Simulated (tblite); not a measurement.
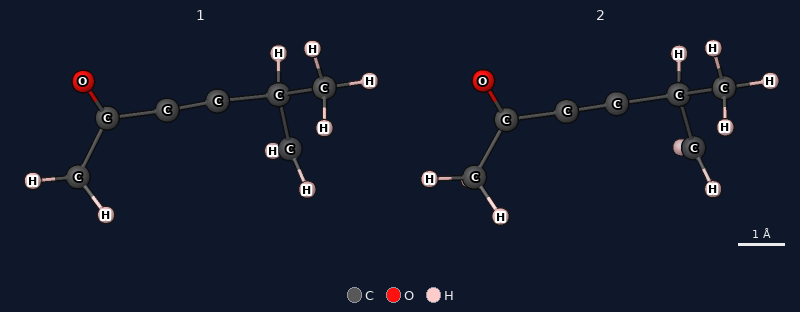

Two geometries of C7H9O (multiplicity 2), drawn at one scale. One is the start of a relaxation, the other its converged end. Style: ball-and-stick. Shown from a free direction.

These are results of tblite 0.8.0, GFN2-xTB geometry optimisation, gas phase, not measurements. 

Which one is relaxed?

Answer. Structure 1 is the relaxed one. An H atom moves most after the best rigid fit: 0.21 Å. Largest moves by element: H 0.21 Å, C 0.09 Å, O 0.02 Å. Some distances before and after: C–H 1.111 → 1.087 Å, C–C 1.499 → 1.480 Å, C–O 1.225 → 1.207 Å, C–C 1.515 → 1.533 Å. Among the angles between lasting bonds that change: C–C–C 179.6° → 175.8°, C–C–C 116.0° → 112.6°, C–C–H 112.8° → 110.3°. The energy falls by 1.81 kcal/mol in 68 geometry steps. The run took 0.39 s on 1 thread of Arm Neoverse V1, with other jobs on the host.
